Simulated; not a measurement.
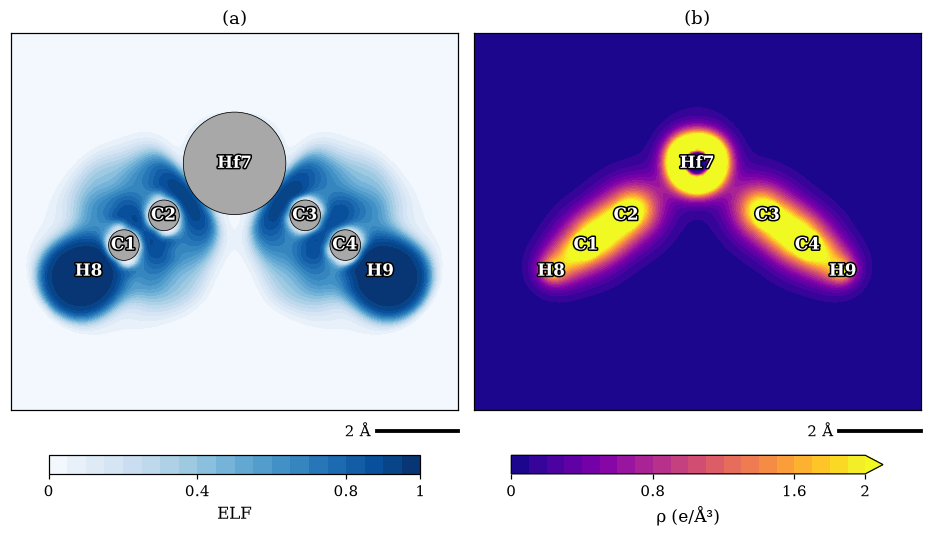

*C$_{4}$H$_{2}$Cl$_{2}$Hf (SMILES C#[C][Hf]([Cl])([Cl])[C]#C). (a) electron localisation function; (b) electron density on the plane of atoms C2, Hf7 and C3. Grey discs cover the atomic cores in the ELF map.*

Geometry: PBE0-D4/def2-SVP; core potentials replace the inner electrons of Hf.

Method: isolated molecule in a Gaussian basis; Kohn-Sham density functional theory, functional PBE0.

```xyz
9

C     1.1267   -2.8719    0.2735
C     0.6724   -1.8342   -0.1979
C    -0.6662    1.2604    0.6413
C    -0.9712    1.9772    1.5892
Cl   -2.0464   -0.5017   -2.2558
Cl    1.5296    1.0516   -2.2809
Hf   -0.1272   -0.0068   -1.0192
H     1.5252   -3.7821    0.6905
H    -1.2381    2.6046    2.4236
```

> Describe what can be read from this map.

The section cuts through C, Hf and H sites.
C–C (1.23 Å): ρ at the midpoint is about 2.7 e/Å³; the ELF peaks at about 0.85 between the atoms (a short, multiple covalent bond).
C–Hf (2.16 Å): ρ at the midpoint is about 0.7 e/Å³; the ELF peaks at about 0.95 in the valence shell of C, 0.7 Å from its nucleus, and is about 0.35 at the midpoint.
C–H (1.08 Å): ρ is about 2 e/Å³ halfway; the ELF climbs to about 1 towards the hydrogen, as it does in any bond to H (an ordinary covalent bond to hydrogen).

Cost: the run behind this (9 atoms in its input) took 9.3 s (wall time) on 2 threads of Arm Neoverse V2. Command: `dft run input.yaml --threads 2 --pin off --max-ram 6090MiB --events-out events.jsonl --progress --plain --runs-dir runs`. The host was shared, and the program was a development build.
